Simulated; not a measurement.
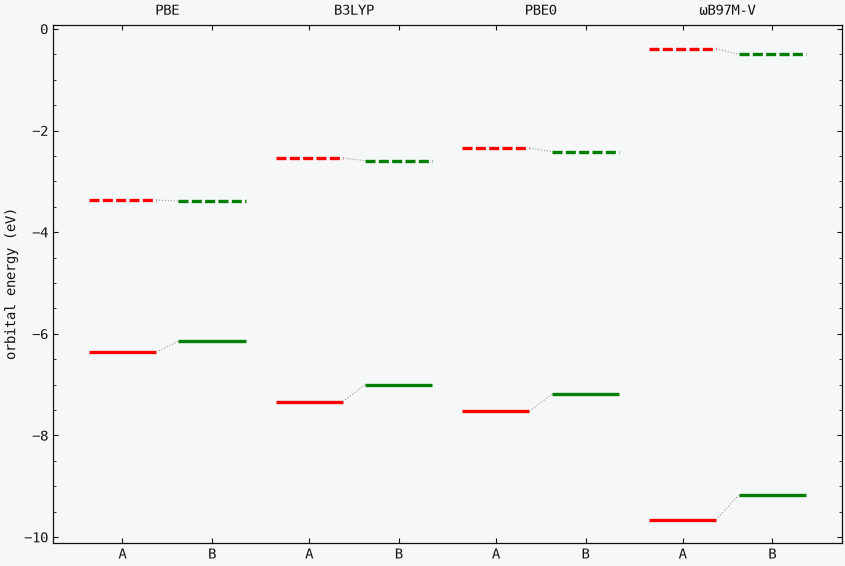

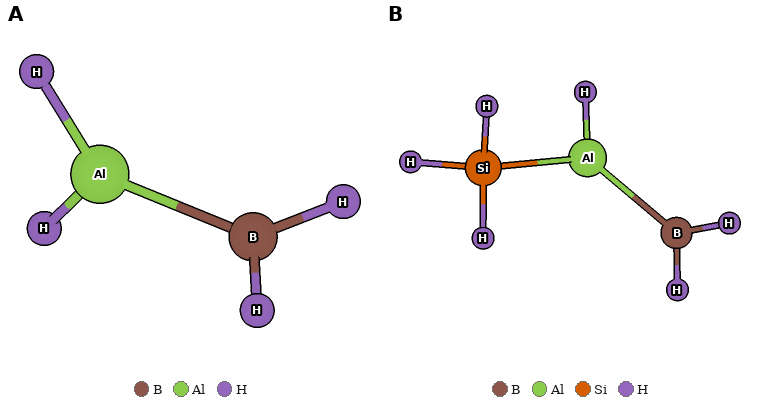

One change: A, AlBH₄ (SMILES [BH2][AlH2]), becomes B, AlBSiH₆ (SMILES [BH2][AlH][SiH3]). H on Al is replaced by SiH₃. HOMO (solid) and LUMO (dashed) computed in def2-TZVPP at PBE0-D4/def2-TZVP geometries, both minima by their frequencies, gas phase.

Q: What does the change do to HOMO and LUMO?

A: PBE: the HOMO rises by 0.22 eV, the LUMO falls by 0.02 eV, and the separation goes from 2.99 to 2.76 eV. B3LYP: the HOMO rises by 0.33 eV, the LUMO falls by 0.05 eV, and the separation goes from 4.80 to 4.41 eV. PBE0: the HOMO rises by 0.33 eV, the LUMO falls by 0.06 eV, and the separation goes from 5.17 to 4.78 eV. ωB97M-V: the HOMO rises by 0.48 eV, the LUMO falls by 0.12 eV, and the separation goes from 9.27 to 8.67 eV.

Q: Do the functionals agree on the effect?

A: They agree on the direction for both levels; the HOMO shift lies between 0.22 and 0.48 eV and the LUMO shift between −0.12 and −0.02 eV, while the separations themselves differ by up to 6.3 eV between functionals.
